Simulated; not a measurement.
# PBE-QIDH/def2-TZVP run of NBrO (nitrosyl bromide)

Aim: the electronic atomisation energy of NBrO (nitrosyl bromide) at PBE-QIDH/def2-TZVP, from 4 runs. 

The results are computed with an electronic-structure code.

48 further runs of the same task are left out: 48 set aside as unsound or not needed.

## Step 1: The system as given

NBrO has 3 atoms, charge 0, and is taken as a singlet. SMILES: `O=NBr`. Geometry: relaxed at PBE0-D4/def2-TZVP.

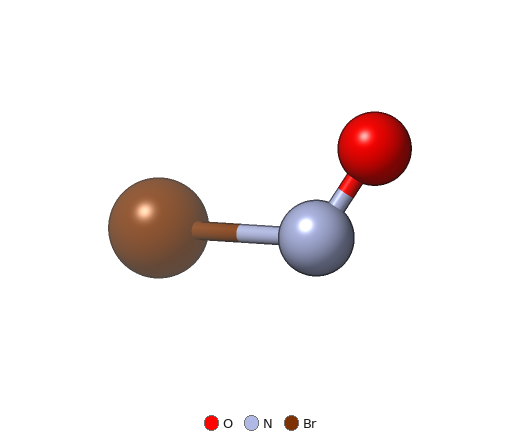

Viewed from a chosen angle; oxygen red, nitrogen light blue, bromine brown.

## Step 2: The energy at PBE-QIDH/def2-TZVP

File job.yaml:

```yaml
basis:
  gaussian:
    orbitals: def2-TZVP
crystal:
  periodic: [false, false, false]
  atoms:
    - {symbol: O, position_ang: [0.941780, -0.646800, 0.448530]}
    - {symbol: N, position_ang: [-0.044940, -0.636480, -0.092930]}
    - {symbol: Br, position_ang: [-0.896840, 1.283280, -0.355590]}
output: {orbitals: {seedname: orbitals}}
correlation:
  frozen_orbitals: {Br: 9, "N": 1, O: 1}
hamiltonian:
  xc: {name: PBE-QIDH}
accuracy: high
```

Started as:

```
$ dft run job.yaml --threads 1 --pin off --max-ram 3480MiB --events-out events.jsonl --progress --plain --runs-dir runs
```

What it wrote:

```text
Warning: RAYON_NUM_THREADS=1 ignored (pool sized by the plan → 1); use --threads N
Functional definition: PBE-QIDH
  name "PBE-QIDH"
  parameter a = 3^(-1/3)
  parameter c = 1/3
  exchange = (1 - a)*pbe_x + a*exact_x
  correlation = (1 - c)*pbe_c + c*(mp2_os + mp2_ss)
1633 factors; integrals over basis functions are off by at most 4.8e-9 eV
mean field evaluation 1: about -73552.4351 eV, gradient 2.5e1 eV
mean field evaluation 2: about -73552.5153 eV, gradient 2.5e1 eV
mean field evaluation 4: about -73553.9287 eV, gradient 1.8e0 eV
mean field evaluation 8: about -73553.9585 eV, gradient 7.1e-1 eV
mean field evaluation 16: about -73553.9619 eV, gradient 5.7e-4 eV
mean field -73553.96194263 eV, -2703.0582447256 hartree, gradient 5.4e-8 eV, S^2 0.000000; 0 other end points of the search recorded, 0 dependent functions left out; unrestricted orbitals would lower it
11 core orbitals not correlated: weight in the atoms' cores, before any rotation towards them, 1.000 or more for the frozen orbitals, at most 0.000 for the correlated occupied ones
reference -73553.96194326 eV, -2703.0582447487 hartree; 14, 14 occupied and 85, 85 virtual orbitals, 1633 factors
second order -22.16839487 eV of doubles, -0.00000000 eV of singles
Total energy: -73561.35140822 eV, -2703.3298025771 hartree
```

Run time: 11 s. Hardware: 1 thread of Arm Neoverse V1, shared host; peak memory 0.3 GiB.

## Step 3: The Br atom

File input.yaml:

```yaml
crystal:
  periodic: [false, false, false]
  atoms:
    - {symbol: Br, position_ang: [0.000000, 0.000000, 0.000000]}
basis:
  gaussian: {orbitals: def2-TZVP}
total_charge: 0
magnetization: {spin_polarized: true, initial_magnetization: 1}
hamiltonian: {xc: {name: PBE-QIDH}}
correlation: {frozen_orbitals: {Br: 9}}
accuracy: high
```

Run the same way, it converges to -2573.50261 Eh (log not shown).

## Step 4: The N atom, same level

File input.yaml:

```yaml
crystal:
  periodic: [false, false, false]
  atoms:
    - {symbol: "N", position_ang: [0.000000, 0.000000, 0.000000]}
basis:
  gaussian:
    orbitals: def2-TZVP
hamiltonian:
  xc: {name: PBE-QIDH}
correlation:
  frozen_orbitals: {"N": 1}
magnetization:
  spin_polarized: true
  initial_magnetization: 3
accuracy: high
```

Run the same way, it converges to -54.54130 Eh (log not shown).

## Step 5: The O atom at the same level

File job.yaml:

```yaml
crystal:
  periodic: [false, false, false]
  atoms:
    - {symbol: O, position_ang: [0.000000, 0.000000, 0.000000]}
basis:
  gaussian:
    orbitals: def2-TZVP
magnetization:
  spin_polarized: true
  initial_magnetization: 2
hamiltonian:
  xc: {name: PBE-QIDH}
correlation:
  frozen_orbitals: {O: 1}
accuracy: high
```

Run the same way, it converges to -75.01037 Eh (log not shown).

## Step 6: Summary of results

At PBE-QIDH/def2-TZVP, 11 core orbitals frozen:

| quantity | value |
| --- | --- |
| molecule: total energy | -2703.32980 Eh |
| molecule: HOMO energy (SCF part's orbitals) | -10.03 eV |
| molecule: LUMO energy (SCF part's orbitals) | -1.16 eV |
| molecule: HOMO–LUMO gap (SCF part's orbitals) | 8.87 eV |
| Br atom: total energy | -2573.50261 Eh |
| Br atom: ⟨S²⟩ | 0.756 |
| N atom: total energy | -54.54130 Eh |
| N atom: ⟨S²⟩ | 3.755 |
| O atom: total energy | -75.01037 Eh |
| O atom: ⟨S²⟩ | 2.005 |
| electronic atomisation energy | 7.497 eV |

**Reading.** Taking the molecule apart into free atoms costs 7.50 eV (723 kJ/mol), before zero-point energy and without spin-orbit coupling. The restricted solution (molecule) is unstable to spin breaking: an unrestricted one lies lower.
